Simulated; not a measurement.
# CH8BNOSSi2: molecular dynamics, part 3 of 3

The plan is to follow the molecule's vibrations and see whether its bonds hold. The start is relaxed first. Runs: 93 steps of 0.25 fs at constant energy (fourth-order Milne integrator), with velocities drawn for 300 K; 100 steps of 0.5 fs under a Langevin thermostat at 700 K; 100 steps of 0.5 fs under a Langevin thermostat at 700 K. SMILES of the start: BS[Si](O)([SiH3])N=C.

RKS r2SCAN/STO-3G. Earlier steps stand in the parts before.

## (14) What the atoms did

One step in 4; energies are changes from step 0:

```tsv
time (fs)	T (K)	potential energy change (meV/atom)
0.0	653	0.0
2.0	490	23.0
4.0	458	28.5
6.0	411	35.0
8.0	324	51.7
10.0	518	42.2
12.0	621	23.2
14.0	542	30.1
16.0	669	34.4
18.0	501	52.2
20.0	396	66.0
22.0	520	71.0
24.0	508	67.5
26.0	552	53.9
28.0	509	50.9
30.0	535	43.2
32.0	490	47.6
34.0	454	60.2
36.0	411	68.0
38.0	390	68.7
40.0	327	83.8
42.0	458	65.1
44.0	569	45.1
46.0	438	48.8
48.0	456	49.0
50.0	417	62.1
```

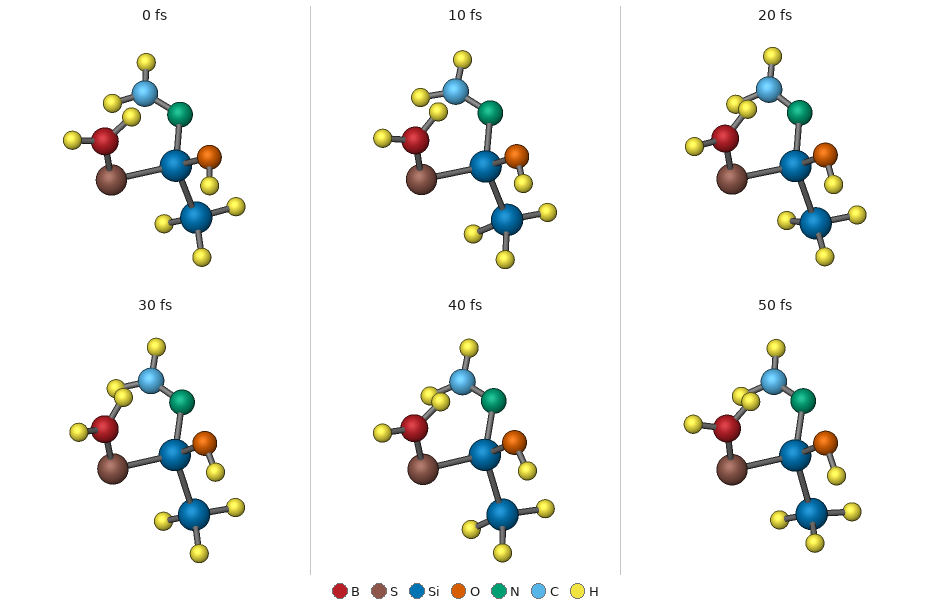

Six frames of the run, seen from a free direction. Sticks join atoms within a bonding distance in each frame.

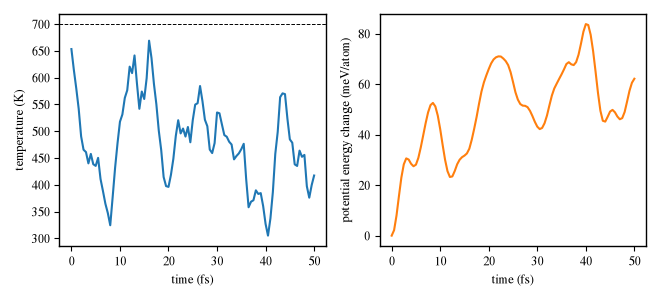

Time series of the run, each on its own scale. The dashed line is the set temperature.

## (15) Frames from the trajectory

Positions (Å) and forces (eV/Å):

```xyz
15
time_fs=7.0 T=365 dE=0.6682
B    -2.318    1.030   -0.774   -1.372    1.886   -1.300
S    -1.485   -0.477   -0.934   -0.392   -0.251   -0.132
Si    0.145   -0.245    0.500    0.415    0.662   -0.514
O    -0.479    0.459    1.912   -0.037    0.281    0.554
Si    1.240   -2.220    0.752   -0.874   -2.265   -2.092
N     1.326    1.121    0.035   -0.931   -0.557   -1.142
C     1.229    1.642   -1.176    1.221    1.167    1.522
H    -3.316    1.349   -1.448    1.417   -1.249    0.893
H    -1.947    1.980   -0.179    0.262   -0.616    0.368
H    -1.085   -0.214    2.385    0.155   -0.121   -0.326
H     1.539   -2.995   -0.537    0.096    1.571    1.235
H     0.264   -3.222    1.220    0.435    0.707    0.625
H     2.415   -2.133    1.565    0.237   -0.044    0.322
H     1.931    2.507   -1.318   -0.188   -0.395   -0.314
H     0.572    1.525   -2.064   -0.442   -0.775    0.301
15
time_fs=14.5 T=574 dE=0.4661
B    -2.318    1.108   -0.782    2.986   -1.217    0.788
S    -1.485   -0.448   -0.921   -0.674    0.517   -0.007
Si    0.151   -0.225    0.504    1.367   -0.218   -1.743
O    -0.487    0.498    1.865   -1.142   -0.655    2.384
Si    1.210   -2.281    0.762   -0.566    1.766    2.172
N     1.314    1.145    0.021   -0.320   -0.484    1.130
C     1.349    1.681   -1.150    0.533    0.466   -0.678
H    -3.277    1.166   -1.341   -1.864    0.524   -0.923
H    -1.783    1.994   -0.219   -0.554   -0.063   -0.012
H    -0.945   -0.262    2.444    0.804    1.231   -1.142
H     1.636   -2.797   -0.444    0.530   -0.804   -1.680
H     0.227   -3.125    1.394   -0.018   -0.283   -0.102
H     2.338   -2.170    1.690   -0.319   -0.021   -0.381
H     2.021    2.571   -1.339   -0.333   -0.631    0.280
H     0.829    1.361   -2.076   -0.430   -0.127   -0.085
15
time_fs=21.5 T=491 dE=1.0593
B    -2.297    1.135   -0.799   -0.429   -0.571   -0.089
S    -1.497   -0.416   -0.907   -0.269    0.129   -0.182
Si    0.176   -0.207    0.470    1.329    0.016   -1.261
O    -0.473    0.554    1.833   -0.690   -1.378    1.557
Si    1.160   -2.325    0.742    0.277    2.230   -1.622
N     1.297    1.169    0.031    0.809    0.636    0.819
C     1.453    1.722   -1.134   -2.493   -2.995   -0.595
H    -3.400    1.112   -1.255    0.680    0.491    0.112
H    -1.833    2.095   -0.290   -0.209   -0.310   -0.116
H    -0.851   -0.291    2.336    0.202    1.348   -0.261
H     1.812   -2.594   -0.616   -1.351   -0.629    1.506
H     0.213   -3.027    1.568   -0.297   -0.933   -0.772
H     2.253   -2.202    1.610    1.039    0.271    0.743
H     2.013    2.636   -1.319    0.622    0.513    0.046
H     0.905    1.236   -2.017    0.780    1.180    0.116
15
time_fs=28.5 T=466 dE=0.7412
B    -2.284    1.125   -0.820   -2.528    1.578    0.120
S    -1.519   -0.392   -0.885    0.216   -0.999   -0.498
Si    0.226   -0.188    0.418   -0.450   -0.392    0.639
O    -0.456    0.588    1.796    0.824    0.474   -0.576
Si    1.119   -2.338    0.709    0.312    1.604    2.467
N     1.311    1.193    0.076    0.777    0.549   -0.964
C     1.492    1.688   -1.118   -0.735   -0.325   -0.422
H    -3.446    1.280   -1.138    1.157   -0.871   -0.311
H    -1.942    2.146   -0.391    1.079   -0.027    0.337
H    -0.835   -0.159    2.334   -0.721   -0.986    0.834
H     1.563   -2.780   -0.533    0.205   -0.864   -1.404
H     0.175   -3.209    1.426    0.242    0.247   -0.653
H     2.327   -2.263    1.581   -0.869    0.028   -0.624
H     2.022    2.642   -1.245    0.566    0.297    0.315
H     1.105    1.350   -2.127   -0.073   -0.315    0.740
15
time_fs=35.5 T=477 dE=0.9875
B    -2.325    1.169   -0.829    1.706   -0.321    0.781
S    -1.525   -0.377   -0.874   -0.247   -0.362   -0.631
Si    0.259   -0.180    0.393   -1.449    0.371    1.700
O    -0.452    0.613    1.772    2.378    2.127   -2.590
Si    1.101   -2.326    0.683   -1.131   -0.688   -2.052
N     1.346    1.265    0.100   -0.797   -2.032    1.818
C     1.538    1.644   -1.098    1.575    2.878   -0.638
H    -3.374    1.277   -1.263   -0.797    0.089   -0.475
H    -1.753    2.061   -0.334   -0.319    0.236   -0.037
H    -0.877    0.016    2.387   -1.573   -2.773    1.913
H     1.331   -3.077   -0.577    0.363    1.061    0.415
H     0.173   -3.299    1.203   -0.385    0.473    0.747
H     2.258   -2.325    1.463    1.225   -0.008    0.790
H     2.087    2.617   -1.120    0.081   -0.227   -0.792
H     1.270    1.270   -2.077   -0.629   -0.826   -0.951
15
time_fs=43.0 T=564 dE=0.7422
B    -2.332    1.209   -0.809    1.963   -1.729    0.196
S    -1.535   -0.379   -0.885   -0.255    0.519   -0.384
Si    0.261   -0.164    0.391   -1.182    0.219    0.816
O    -0.417    0.643    1.767    0.052   -1.057    0.773
Si    1.096   -2.311    0.642    0.309   -0.166    0.949
N     1.328    1.285    0.131    0.831    0.526   -2.130
C     1.599    1.653   -1.117    0.058    0.267    1.358
H    -3.315    1.271   -1.437   -0.112    0.591    0.278
H    -1.699    1.996   -0.196   -0.994    0.446   -0.327
H    -0.817   -0.083    2.393    0.163    0.395   -0.626
H     1.341   -2.988   -0.612    0.210    0.290   -0.127
H     0.003   -3.131    1.230    0.795    0.633   -0.006
H     2.356   -2.337    1.484   -1.363   -0.068   -0.784
H     2.167    2.621   -1.299   -0.430   -0.977    0.208
H     1.303    1.103   -2.035   -0.045    0.110   -0.193
15
time_fs=50.0 T=417 dE=0.9319
B    -2.279    1.198   -0.770   -0.604    0.278   -1.172
S    -1.559   -0.372   -0.914    0.672    0.269    0.116
Si    0.228   -0.162    0.407    0.334    0.581   -1.191
O    -0.385    0.623    1.764   -1.534   -3.363    3.432
Si    1.087   -2.281    0.611   -0.910    1.706    0.788
N     1.312    1.296    0.106    0.356   -0.111   -0.245
C     1.628    1.658   -1.098   -0.629   -1.234   -2.282
H    -3.159    1.450   -1.525    0.086   -0.396    0.408
H    -1.964    2.104   -0.119    0.510   -0.099    0.487
H    -0.731   -0.273    2.348    0.700    3.120   -1.472
H     1.412   -2.767   -0.668   -0.033   -0.741   -0.878
H    -0.046   -2.833    1.312    0.013   -0.779   -0.274
H     2.209   -2.369    1.468    0.710   -0.007    0.454
H     2.244    2.546   -1.355    0.022    0.056    0.636
H     1.316    1.103   -2.070    0.307    0.721    1.193
```

Reading of run 3. Against a set 700 K the second half averages 458 K with a spread of 69 K; 57 meV/atom has gone into potential energy, and a thermostat that acts over some 50 fs has not made it up in 50 fs. The bonds all hold.

## (16) Outcome

What follows sums up all 3 parts.

| quantity | value |
| --- | --- |
| relaxation of the start | 24 moves, 1.509 eV lower |
| run 1: length | 93 steps of 0.25 fs |
| run 1: temperature, first and last step | 300 and 139 K |
| run 1: temperature, second half | mean 146 K, from 139 to 154 K |
| run 1: potential energy, second half | +17 meV/atom from this run's first step |
| run 1: largest change of the total energy | 0.00 meV/atom |
| run 1: bonds formed or broken | 0 |
| run 2: length | 100 steps of 0.5 fs |
| run 2: temperature, first and last step | 653 and 687 K |
| run 2: temperature, second half | mean 590 K, from 492 to 687 K |
| run 2: potential energy, second half | +39 meV/atom from this run's first step |
| run 2: bonds formed or broken | 0 |
| run 3: length | 100 steps of 0.5 fs |
| run 3: temperature, first and last step | 653 and 417 K |
| run 3: temperature, second half | mean 458 K, from 305 to 584 K |
| run 3: potential energy, second half | +57 meV/atom from this run's first step |
| run 3: bonds formed or broken | 0 |

**Reading.** Mean temperatures of the second halves: 146 K, 590 K, 458 K. No bond formed or broke in any run. A run of 50 fs with 15 atoms shows the motion but fixes no equilibrium value. The nuclei move classically, without zero-point motion, which matters most for hydrogen. The basis is very small, so the numbers are rough.

Wall-clock times with 15 atoms in the input: r2SCAN/STO-3G relaxation, 2.2 min; r2SCAN/STO-3G dynamics (3 runs), 5.9 to 6.8 min each. They ran on one thread of Intel Xeon 6975P-C (Granite Rapids). Launch command: `dft run input.yaml --threads 1 --pin off --max-ram 2048MiB --backend cpu --events-out ev --progress --plain --runs-dir out`. This isn't a like-for-like benchmark. The hosts were shared, and the program was a development build.
